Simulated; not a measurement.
**Molecular dynamics, with input and output: CH5BClF2N (part 1 of 5)**

CH5BClF2N, computed with RKS PBE-D4/def2-SVP.

It belongs to a series of runs on one base structure; here: dynamics from the highest image of the converged band. Figures and captions count atoms from 1; the log counts them from 0 in places.

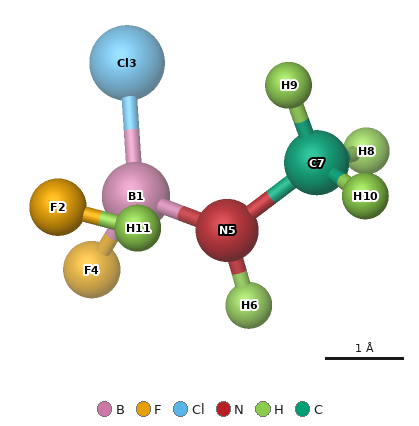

Fig. 1: The starting structure (ball-and-stick view, seen at a tilt; atoms are numbered from 1 in the order of the input). Bond lengths as drawn: B–Cl 1.79 Å, B–F 1.34 Å, B–N 1.51 Å, C–H 1.11 Å, C–N 1.47 Å, F–H 1.07 Å and H–N 1.03 Å.

Input file
```yaml
crystal:
  periodic: [false, false, false]
  atoms:
    - { symbol: B, position_ang: [0.197711, -0.490928, -0.064215] }
    - { symbol: F, position_ang: [-0.567336, 0.528255, 1.31313] }
    - { symbol: Cl, position_ang: [1.659768, 0.393753, -0.581211] }
    - { symbol: F, position_ang: [-0.827565, -0.607898, -0.923837] }
    - { symbol: "N", position_ang: [0.325778, -1.57831, 0.969268] }
    - { symbol: H, position_ang: [-0.342481, -2.337667, 0.787701] }
    - { symbol: C, position_ang: [1.623182, -2.069545, 1.441697] }
    - { symbol: H, position_ang: [2.153595, -2.670463, 0.672459] }
    - { symbol: H, position_ang: [2.269765, -1.209794, 1.697521] }
    - { symbol: H, position_ang: [1.493877, -2.69107, 2.349712] }
    - { symbol: H, position_ang: [-0.301894, -0.453133, 1.639474] }
basis:
  gaussian: { orbitals: def2-SVP }
hamiltonian:
  xc: pbe
  dispersion: d4
md:
  timestep: 0.5
  n_steps: 200
  ensemble: nve
  temperature: 300.0
  initial_velocities: maxwell_boltzmann
  seed: 11011
```

Hardware: 4 threads of Arm Neoverse V1, 24 GiB of memory available, shared host.

Command:
```bash
dft run input.yaml --threads 4 --pin off --max-ram 5120MiB --backend cpu --events-out ev --progress --plain --runs-dir out
```

Output
```
Engine: dft, aarch64-unknown-linux-gnu
Functional definition: PBE
  parameter kappa = 0.804
  parameter beta = 0.06672455060314922
  exchange = pbe_x(kappa = kappa, mu = beta*pi^2/3)
  correlation = pbe_c(beta = beta)
1265 factors; their error is unknown
mean field evaluation 1: about -21211.9948 eV, gradient 6.2e1 eV
mean field evaluation 2: about -21198.9517 eV, gradient 9.8e1 eV
mean field evaluation 4: about -21219.7190 eV, gradient 6.2e0 eV
mean field evaluation 8: about -21219.7828 eV, gradient 1.2e-1 eV
mean field evaluation 16: about -21219.7158 eV, gradient 5.4e-4 eV
mean field -21219.71581085 eV, -779.8101728087 hartree, gradient 5.1e-5 eV, S^2 0.000000; 0 other end points of the search recorded, 0 dependent functions left out
the calculation of the forces begins
reference -21219.71584313 eV, -779.8101739952 hartree; 29, 29 occupied and 84, 84 virtual orbitals, 1265 factors
md step     0: t =     0.00 fs  T =   300.0 K  F+E_penalty+E_count = -21219.94254718 eV  E_kin = 0.349002 eV  conserved = -21219.59354518 eV  (29 SCF iters)
these checks for a lower state are left out or cut short: starts, cluster_reference, orbital_swaps, neighbouring_geometries, increment
1265 factors; their error is unknown
mean field -21219.71172856 eV, -779.8100227874 hartree, gradient 2.1e-5 eV, S^2 0.000000; 0 other end points of the search recorded, 0 dependent functions left out
the calculation of the forces begins
reference -21219.71176086 eV, -779.8100239742 hartree; 29, 29 occupied and 84, 84 virtual orbitals, 1265 factors
md step     1: t =     0.50 fs  T =   296.5 K  F+E_penalty+E_count = -21219.93841157 eV  E_kin = 0.344881 eV  conserved = -21219.59353011 eV  (31 SCF iters, 3 dispersion substeps)
[... from here on the SCF iterations and repeated set-up lines of each step are left out, up to the last step ...]
md step     2: t =     1.00 fs  T =   286.3 K  F+E_penalty+E_count = -21219.92649260 eV  E_kin = 0.333049 eV  conserved = -21219.59344330 eV  (30 SCF iters, 3 dispersion substeps)
md step     3: t =     1.50 fs  T =   270.7 K  F+E_penalty+E_count = -21219.90824867 eV  E_kin = 0.314941 eV  conserved = -21219.59330797 eV  (31 SCF iters, 3 dispersion substeps)
md step     4: t =     2.00 fs  T =   251.6 K  F+E_penalty+E_count = -21219.88589765 eV  E_kin = 0.292743 eV  conserved = -21219.59315462 eV  (31 SCF iters, 3 dispersion substeps)
md step     5: t =     2.50 fs  T =   231.2 K  F+E_penalty+E_count = -21219.86192989 eV  E_kin = 0.268917 eV  conserved = -21219.59301320 eV  (31 SCF iters, 3 dispersion substeps)
md step     6: t =     3.00 fs  T =   211.2 K  F+E_penalty+E_count = -21219.83863138 eV  E_kin = 0.245725 eV  conserved = -21219.59290687 eV  (31 SCF iters, 3 dispersion substeps)
md step     7: t =     3.50 fs  T =   193.3 K  F+E_penalty+E_count = -21219.81771504 eV  E_kin = 0.224867 eV  conserved = -21219.59284845 eV  (32 SCF iters, 3 dispersion substeps)
md step     8: t =     4.00 fs  T =   178.2 K  F+E_penalty+E_count = -21219.80012147 eV  E_kin = 0.207283 eV  conserved = -21219.59283825 eV  (32 SCF iters, 3 dispersion substeps)
md step     9: t =     4.50 fs  T =   166.0 K  F+E_penalty+E_count = -21219.78602041 eV  E_kin = 0.193156 eV  conserved = -21219.59286432 eV  (32 SCF iters, 3 dispersion substeps)
md step    10: t =     5.00 fs  T =   156.5 K  F+E_penalty+E_count = -21219.77500698 eV  E_kin = 0.182101 eV  conserved = -21219.59290565 eV  (31 SCF iters, 3 dispersion substeps)
md step    11: t =     5.50 fs  T =   149.1 K  F+E_penalty+E_count = -21219.76643849 eV  E_kin = 0.173500 eV  conserved = -21219.59293808 eV  (31 SCF iters, 3 dispersion substeps)
md step    12: t =     6.00 fs  T =   143.4 K  F+E_penalty+E_count = -21219.75981128 eV  E_kin = 0.166868 eV  conserved = -21219.59294292 eV  (31 SCF iters, 3 dispersion substeps)
md step    13: t =     6.50 fs  T =   139.4 K  F+E_penalty+E_count = -21219.75504900 eV  E_kin = 0.162135 eV  conserved = -21219.59291377 eV  (32 SCF iters, 3 dispersion substeps)
md step    14: t =     7.00 fs  T =   137.3 K  F+E_penalty+E_count = -21219.75259576 eV  E_kin = 0.159736 eV  conserved = -21219.59285949 eV  (31 SCF iters, 3 dispersion substeps)
md step    15: t =     7.50 fs  T =   137.9 K  F+E_penalty+E_count = -21219.75327202 eV  E_kin = 0.160470 eV  conserved = -21219.59280156 eV  (31 SCF iters, 3 dispersion substeps)
md step    16: t =     8.00 fs  T =   142.0 K  F+E_penalty+E_count = -21219.75793734 eV  E_kin = 0.165170 eV  conserved = -21219.59276693 eV  (32 SCF iters, 3 dispersion substeps)
md step    17: t =     8.50 fs  T =   149.8 K  F+E_penalty+E_count = -21219.76707476 eV  E_kin = 0.174296 eV  conserved = -21219.59277847 eV  (32 SCF iters, 3 dispersion substeps)
md step    18: t =     9.00 fs  T =   161.3 K  F+E_penalty+E_count = -21219.78044694 eV  E_kin = 0.187602 eV  conserved = -21219.59284529 eV  (30 SCF iters, 3 dispersion substeps)
md step    19: t =     9.50 fs  T =   175.4 K  F+E_penalty+E_count = -21219.79696540 eV  E_kin = 0.204007 eV  conserved = -21219.59295853 eV  (32 SCF iters, 3 dispersion substeps)
md step    20: t =    10.00 fs  T =   190.6 K  F+E_penalty+E_count = -21219.81484255 eV  E_kin = 0.221750 eV  conserved = -21219.59309280 eV  (31 SCF iters, 3 dispersion substeps)
md step    21: t =    10.50 fs  T =   205.2 K  F+E_penalty+E_count = -21219.83198760 eV  E_kin = 0.238771 eV  conserved = -21219.59321614 eV  (31 SCF iters, 3 dispersion substeps)
md step    22: t =    11.00 fs  T =   217.6 K  F+E_penalty+E_count = -21219.84649432 eV  E_kin = 0.253191 eV  conserved = -21219.59330318 eV  (32 SCF iters, 3 dispersion substeps)
md step    23: t =    11.50 fs  T =   226.7 K  F+E_penalty+E_count = -21219.85703116 eV  E_kin = 0.263689 eV  conserved = -21219.59334255 eV  (32 SCF iters, 3 dispersion substeps)
md step    24: t =    12.00 fs  T =   231.8 K  F+E_penalty+E_count = -21219.86301305 eV  E_kin = 0.269675 eV  conserved = -21219.59333832 eV  (31 SCF iters, 3 dispersion substeps)
md step    25: t =    12.50 fs  T =   233.2 K  F+E_penalty+E_count = -21219.86454206 eV  E_kin = 0.271239 eV  conserved = -21219.59330344 eV  (32 SCF iters, 3 dispersion substeps)
md step    26: t =    13.00 fs  T =   231.2 K  F+E_penalty+E_count = -21219.86220404 eV  E_kin = 0.268951 eV  conserved = -21219.59325316 eV  (32 SCF iters, 3 dispersion substeps)
md step    27: t =    13.50 fs  T =   226.6 K  F+E_penalty+E_count = -21219.85683026 eV  E_kin = 0.263631 eV  conserved = -21219.59319880 eV  (32 SCF iters, 3 dispersion substeps)
md step    28: t =    14.00 fs  T =   220.2 K  F+E_penalty+E_count = -21219.84931359 eV  E_kin = 0.256167 eV  conserved = -21219.59314700 eV  (32 SCF iters, 3 dispersion substeps)
md step    29: t =    14.50 fs  T =   212.7 K  F+E_penalty+E_count = -21219.84050533 eV  E_kin = 0.247406 eV  conserved = -21219.59309931 eV  (32 SCF iters, 3 dispersion substeps)
md step    30: t =    15.00 fs  T =   204.7 K  F+E_penalty+E_count = -21219.83117900 eV  E_kin = 0.238122 eV  conserved = -21219.59305670 eV  (32 SCF iters, 3 dispersion substeps)
md step    31: t =    15.50 fs  T =   196.8 K  F+E_penalty+E_count = -21219.82200769 eV  E_kin = 0.228985 eV  conserved = -21219.59302248 eV  (31 SCF iters, 3 dispersion substeps)
md step    32: t =    16.00 fs  T =   189.5 K  F+E_penalty+E_count = -21219.81351377 eV  E_kin = 0.220511 eV  conserved = -21219.59300282 eV  (31 SCF iters, 3 dispersion substeps)
md step    33: t =    16.50 fs  T =   183.1 K  F+E_penalty+E_count = -21219.80599019 eV  E_kin = 0.212989 eV  conserved = -21219.59300095 eV  (32 SCF iters, 3 dispersion substeps)
md step    34: t =    17.00 fs  T =   177.5 K  F+E_penalty+E_count = -21219.79946289 eV  E_kin = 0.206451 eV  conserved = -21219.59301179 eV  (32 SCF iters, 3 dispersion substeps)
md step    35: t =    17.50 fs  T =   172.6 K  F+E_penalty+E_count = -21219.79378474 eV  E_kin = 0.200767 eV  conserved = -21219.59301799 eV  (31 SCF iters, 3 dispersion substeps)
md step    36: t =    18.00 fs  T =   168.4 K  F+E_penalty+E_count = -21219.78890910 eV  E_kin = 0.195914 eV  conserved = -21219.59299488 eV  (31 SCF iters, 3 dispersion substeps)
md step    37: t =    18.50 fs  T =   165.3 K  F+E_penalty+E_count = -21219.78526069 eV  E_kin = 0.192336 eV  conserved = -21219.59292476 eV  (29 SCF iters, 3 dispersion substeps)
md step    38: t =    19.00 fs  T =   164.3 K  F+E_penalty+E_count = -21219.78399023 eV  E_kin = 0.191178 eV  conserved = -21219.59281223 eV  (31 SCF iters, 3 dispersion substeps)
md step    39: t =    19.50 fs  T =   166.9 K  F+E_penalty+E_count = -21219.78688454 eV  E_kin = 0.194195 eV  conserved = -21219.59268913 eV  (31 SCF iters, 3 dispersion substeps)
md step    40: t =    20.00 fs  T =   174.7 K  F+E_penalty+E_count = -21219.79586142 eV  E_kin = 0.203257 eV  conserved = -21219.59260419 eV  (31 SCF iters, 3 dispersion substeps)
md step    41: t =    20.50 fs  T =   188.8 K  F+E_penalty+E_count = -21219.81223221 eV  E_kin = 0.219636 eV  conserved = -21219.59259622 eV  (31 SCF iters, 3 dispersion substeps)
md step    42: t =    21.00 fs  T =   209.3 K  F+E_penalty+E_count = -21219.83611253 eV  E_kin = 0.243439 eV  conserved = -21219.59267332 eV  (31 SCF iters, 3 dispersion substeps)
md step    43: t =    21.50 fs  T =   235.1 K  F+E_penalty+E_count = -21219.86630155 eV  E_kin = 0.273493 eV  conserved = -21219.59280831 eV  (31 SCF iters, 3 dispersion substeps)
md step    44: t =    22.00 fs  T =   264.5 K  F+E_penalty+E_count = -21219.90069358 eV  E_kin = 0.307739 eV  conserved = -21219.59295482 eV  (31 SCF iters, 3 dispersion substeps)
md step    45: t =    22.50 fs  T =   295.6 K  F+E_penalty+E_count = -21219.93699463 eV  E_kin = 0.343927 eV  conserved = -21219.59306800 eV  (31 SCF iters, 3 dispersion substeps)
md step    46: t =    23.00 fs  T =   326.9 K  F+E_penalty+E_count = -21219.97341928 eV  E_kin = 0.380298 eV  conserved = -21219.59312177 eV  (31 SCF iters, 3 dispersion substeps)
md step    47: t =    23.50 fs  T =   357.6 K  F+E_penalty+E_count = -21220.00912492 eV  E_kin = 0.416014 eV  conserved = -21219.59311053 eV  (32 SCF iters, 3 dispersion substeps)
md step    48: t =    24.00 fs  T =   387.9 K  F+E_penalty+E_count = -21220.04432473 eV  E_kin = 0.451279 eV  conserved = -21219.59304551 eV  (32 SCF iters, 3 dispersion substeps)
md step    49: t =    24.50 fs  T =   418.8 K  F+E_penalty+E_count = -21220.08012800 eV  E_kin = 0.487178 eV  conserved = -21219.59294972 eV  (31 SCF iters, 3 dispersion substeps)
md step    50: t =    25.00 fs  T =   451.6 K  F+E_penalty+E_count = -21220.11818334 eV  E_kin = 0.525330 eV  conserved = -21219.59285369 eV  (31 SCF iters, 3 dispersion substeps)
md step    51: t =    25.50 fs  T =   487.7 K  F+E_penalty+E_count = -21220.16018957 eV  E_kin = 0.567397 eV  conserved = -21219.59279234 eV  (31 SCF iters, 3 dispersion substeps)
md step    52: t =    26.00 fs  T =   528.3 K  F+E_penalty+E_count = -21220.20734365 eV  E_kin = 0.614547 eV  conserved = -21219.59279665 eV  (30 SCF iters, 3 dispersion substeps)
md step    53: t =    26.50 fs  T =   573.3 K  F+E_penalty+E_count = -21220.25985277 eV  E_kin = 0.666970 eV  conserved = -21219.59288230 eV  (30 SCF iters, 3 dispersion substeps)
md step    54: t =    27.00 fs  T =   622.0 K  F+E_penalty+E_count = -21220.31668924 eV  E_kin = 0.723652 eV  conserved = -21219.59303696 eV  (31 SCF iters, 3 dispersion substeps)
md step    55: t =    27.50 fs  T =   672.7 K  F+E_penalty+E_count = -21220.37576637 eV  E_kin = 0.782549 eV  conserved = -21219.59321741 eV  (31 SCF iters, 3 dispersion substeps)
md step    56: t =    28.00 fs  T =   723.1 K  F+E_penalty+E_count = -21220.43457972 eV  E_kin = 0.841217 eV  conserved = -21219.59336293 eV  (29 SCF iters, 3 dispersion substeps)
md step    57: t =    28.50 fs  T =   771.6 K  F+E_penalty+E_count = -21220.49111229 eV  E_kin = 0.897689 eV  conserved = -21219.59342358 eV  (30 SCF iters, 3 dispersion substeps)
md step    58: t =    29.00 fs  T =   817.6 K  F+E_penalty+E_count = -21220.54457481 eV  E_kin = 0.951182 eV  conserved = -21219.59339270 eV  (30 SCF iters, 3 dispersion substeps)
md step    59: t =    29.50 fs  T =   861.5 K  F+E_penalty+E_count = -21220.59552948 eV  E_kin = 1.002215 eV  conserved = -21219.59331467 eV  (31 SCF iters, 3 dispersion substeps)
md step    60: t =    30.00 fs  T =   904.3 K  F+E_penalty+E_count = -21220.64527179 eV  E_kin = 1.052011 eV  conserved = -21219.59326102 eV  (31 SCF iters, 3 dispersion substeps)
md step    61: t =    30.50 fs  T =   946.9 K  F+E_penalty+E_count = -21220.69481533 eV  E_kin = 1.101529 eV  conserved = -21219.59328656 eV  (31 SCF iters, 3 dispersion substeps)
md step    62: t =    31.00 fs  T =   989.1 K  F+E_penalty+E_count = -21220.74409273 eV  E_kin = 1.150691 eV  conserved = -21219.59340136 eV  (31 SCF iters, 3 dispersion substeps)
md step    63: t =    31.50 fs  T =  1030.0 K  F+E_penalty+E_count = -21220.79177573 eV  E_kin = 1.198198 eV  conserved = -21219.59357791 eV  (30 SCF iters, 3 dispersion substeps)
md step    64: t =    32.00 fs  T =  1067.5 K  F+E_penalty+E_count = -21220.83565184 eV  E_kin = 1.241877 eV  conserved = -21219.59377465 eV  (31 SCF iters, 3 dispersion substeps)
md step    65: t =    32.50 fs  T =  1099.6 K  F+E_penalty+E_count = -21220.87322106 eV  E_kin = 1.279263 eV  conserved = -21219.59395839 eV  (31 SCF iters, 3 dispersion substeps)
md step    66: t =    33.00 fs  T =  1124.4 K  F+E_penalty+E_count = -21220.90219844 eV  E_kin = 1.308085 eV  conserved = -21219.59411306 eV  (31 SCF iters, 3 dispersion substeps)
md step    67: t =    33.50 fs  T =  1140.3 K  F+E_penalty+E_count = -21220.92077874 eV  E_kin = 1.326542 eV  conserved = -21219.59423692 eV  (30 SCF iters, 3 dispersion substeps)
md step    68: t =    34.00 fs  T =  1146.1 K  F+E_penalty+E_count = -21220.92766030 eV  E_kin = 1.333318 eV  conserved = -21219.59434199 eV  (30 SCF iters, 3 dispersion substeps)
md step    69: t =    34.50 fs  T =  1141.1 K  F+E_penalty+E_count = -21220.92188234 eV  E_kin = 1.327437 eV  conserved = -21219.59444506 eV  (29 SCF iters, 3 dispersion substeps)
md step    70: t =    35.00 fs  T =  1124.4 K  F+E_penalty+E_count = -21220.90259898 eV  E_kin = 1.308044 eV  conserved = -21219.59455488 eV  (29 SCF iters, 3 dispersion substeps)
md step    71: t =    35.50 fs  T =  1095.4 K  F+E_penalty+E_count = -21220.86893760 eV  E_kin = 1.274269 eV  conserved = -21219.59466887 eV  (29 SCF iters, 3 dispersion substeps)
md step    72: t =    36.00 fs  T =  1053.2 K  F+E_penalty+E_count = -21220.82003952 eV  E_kin = 1.225273 eV  conserved = -21219.59476683 eV  (29 SCF iters, 3 dispersion substeps)
md step    73: t =    36.50 fs  T =   997.6 K  F+E_penalty+E_count = -21220.75537474 eV  E_kin = 1.160568 eV  conserved = -21219.59480674 eV  (30 SCF iters, 3 dispersion substeps)
md step    74: t =    37.00 fs  T =   928.9 K  F+E_penalty+E_count = -21220.67539592 eV  E_kin = 1.080671 eV  conserved = -21219.59472497 eV  (31 SCF iters, 3 dispersion substeps)
md step    75: t =    37.50 fs  T =   849.3 K  F+E_penalty+E_count = -21220.58248384 eV  E_kin = 0.988027 eV  conserved = -21219.59445689 eV  (31 SCF iters, 3 dispersion substeps)
md step    76: t =    38.00 fs  T =   763.2 K  F+E_penalty+E_count = -21220.48186493 eV  E_kin = 0.887891 eV  conserved = -21219.59397390 eV  (28 SCF iters, 3 dispersion substeps)
md step    77: t =    38.50 fs  T =   677.9 K  F+E_penalty+E_count = -21220.38195875 eV  E_kin = 0.788640 eV  conserved = -21219.59331888 eV  (31 SCF iters, 3 dispersion substeps)
md step    78: t =    39.00 fs  T =   602.6 K  F+E_penalty+E_count = -21220.29364871 eV  E_kin = 0.701036 eV  conserved = -21219.59261307 eV  (30 SCF iters, 3 dispersion substeps)
md step    79: t =    39.50 fs  T =   547.0 K  F+E_penalty+E_count = -21220.22837831 eV  E_kin = 0.636353 eV  conserved = -21219.59202520 eV  (30 SCF iters, 3 dispersion substeps)
md step    80: t =    40.00 fs  T =   519.1 K  F+E_penalty+E_count = -21220.19559484 eV  E_kin = 0.603893 eV  conserved = -21219.59170181 eV  (29 SCF iters, 3 dispersion substeps)
md step    81: t =    40.50 fs  T =   523.4 K  F+E_penalty+E_count = -21220.20055010 eV  E_kin = 0.608842 eV  conserved = -21219.59170762 eV  (29 SCF iters, 3 dispersion substeps)
md step    82: t =    41.00 fs  T =   559.9 K  F+E_penalty+E_count = -21220.24331689 eV  E_kin = 0.651302 eV  conserved = -21219.59201464 eV  (29 SCF iters, 3 dispersion substeps)
md step    83: t =    41.50 fs  T =   624.6 K  F+E_penalty+E_count = -21220.31918196 eV  E_kin = 0.726643 eV  conserved = -21219.59253855 eV  (29 SCF iters, 3 dispersion substeps)
md step    84: t =    42.00 fs  T =   710.7 K  F+E_penalty+E_count = -21220.41990989 eV  E_kin = 0.826730 eV  conserved = -21219.59318010 eV  (29 SCF iters, 3 dispersion substeps)
md step    85: t =    42.50 fs  T =   809.2 K  F+E_penalty+E_count = -21220.53524251 eV  E_kin = 0.941392 eV  conserved = -21219.59385021 eV  (29 SCF iters, 3 dispersion substeps)
md step    86: t =    43.00 fs  T =   911.0 K  F+E_penalty+E_count = -21220.65426681 eV  E_kin = 1.059793 eV  conserved = -21219.59447381 eV  (28 SCF iters, 3 dispersion substeps)
md step    87: t =    43.50 fs  T =  1007.1 K  F+E_penalty+E_count = -21220.76658416 eV  E_kin = 1.171595 eV  conserved = -21219.59498893 eV  (29 SCF iters, 3 dispersion substeps)
md step    88: t =    44.00 fs  T =  1089.9 K  F+E_penalty+E_count = -21220.86328951 eV  E_kin = 1.267937 eV  conserved = -21219.59535230 eV  (30 SCF iters, 3 dispersion substeps)
md step    89: t =    44.50 fs  T =  1153.7 K  F+E_penalty+E_count = -21220.93768303 eV  E_kin = 1.342135 eV  conserved = -21219.59554811 eV  (30 SCF iters, 3 dispersion substeps)
md step    90: t =    45.00 fs  T =  1194.8 K  F+E_penalty+E_count = -21220.98558314 eV  E_kin = 1.389994 eV  conserved = -21219.59558957 eV  (29 SCF iters, 3 dispersion substeps)
md step    91: t =    45.50 fs  T =  1211.8 K  F+E_penalty+E_count = -21221.00521534 eV  E_kin = 1.409708 eV  conserved = -21219.59550702 eV  (29 SCF iters, 3 dispersion substeps)
md step    92: t =    46.00 fs  T =  1204.7 K  F+E_penalty+E_count = -21220.99684690 eV  E_kin = 1.401521 eV  conserved = -21219.59532588 eV  (30 SCF iters, 3 dispersion substeps)
md step    93: t =    46.50 fs  T =  1175.4 K  F+E_penalty+E_count = -21220.96244685 eV  E_kin = 1.367389 eV  conserved = -21219.59505791 eV  (29 SCF iters, 3 dispersion substeps)
md step    94: t =    47.00 fs  T =  1126.8 K  F+E_penalty+E_count = -21220.90553766 eV  E_kin = 1.310837 eV  conserved = -21219.59470055 eV  (30 SCF iters, 3 dispersion substeps)
md step    95: t =    47.50 fs  T =  1063.3 K  F+E_penalty+E_count = -21220.83123174 eV  E_kin = 1.236981 eV  conserved = -21219.59425111 eV  (30 SCF iters, 3 dispersion substeps)
md step    96: t =    48.00 fs  T =   990.7 K  F+E_penalty+E_count = -21220.74621828 eV  E_kin = 1.152483 eV  conserved = -21219.59373543 eV  (30 SCF iters, 3 dispersion substeps)
md step    97: t =    48.50 fs  T =   915.5 K  F+E_penalty+E_count = -21220.65828029 eV  E_kin = 1.065050 eV  conserved = -21219.59323032 eV  (30 SCF iters, 3 dispersion substeps)
md step    98: t =    49.00 fs  T =   844.3 K  F+E_penalty+E_count = -21220.57504271 eV  E_kin = 0.982193 eV  conserved = -21219.59285005 eV  (31 SCF iters, 3 dispersion substeps)
md step    99: t =    49.50 fs  T =   781.8 K  F+E_penalty+E_count = -21220.50221637 eV  E_kin = 0.909532 eV  conserved = -21219.59268435 eV  (31 SCF iters, 3 dispersion substeps)
md step   100: t =    50.00 fs  T =   730.2 K  F+E_penalty+E_count = -21220.44225560 eV  E_kin = 0.849522 eV  conserved = -21219.59273319 eV  (32 SCF iters, 3 dispersion substeps)
md step   101: t =    50.50 fs  T =   688.9 K  F+E_penalty+E_count = -21220.39435488 eV  E_kin = 0.801454 eV  conserved = -21219.59290096 eV  (32 SCF iters, 3 dispersion substeps)
md step   102: t =    51.00 fs  T =   655.7 K  F+E_penalty+E_count = -21220.35587433 eV  E_kin = 0.762818 eV  conserved = -21219.59305605 eV  (32 SCF iters, 3 dispersion substeps)
```

The PBE-D4/def2-SVP dynamics run behind this (11 atoms in its input) took 4.1 min of wall time on 4 threads of Arm Neoverse V1. The machine was shared, and the program was a development build.
